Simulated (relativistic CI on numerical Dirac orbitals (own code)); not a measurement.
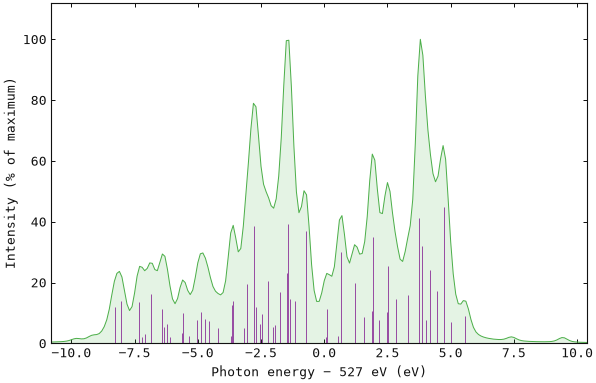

L₂,₃ X-ray absorption of V⁴⁺, [Ar] 3d, in a field of Oh symmetry with 10Dq = 27,100 cm⁻¹. Sticks are the strongest transitions, on a scale of their own. Multiplet model: relativistic Dirac–Coulomb–Breit theory, one configuration a step, Slater integrals scaled by 0.8, 10 K, Voigt broadening (Lorentzian 0.24 eV, Gaussian 0.3 eV full widths), computed with a radial Dirac CI code.

Describe the spectrum.

The main maxima lie at 520.6 eV (29), 522.2 eV (30), 523.4 eV (39), 524.2 eV (79), 525.6 eV (100), 526.2 eV (50), 527.7 eV (42), 528.2 eV (32), 528.9 eV (62), 529.5 eV (53), 530.8 eV (100) and 531.7 eV (65), heights in % of the largest; the centroid is at 526.5 eV. The ground state has S = 0.50.

Caveat: free-ion energies, so absolute edge positions are off by a few eV from solids.
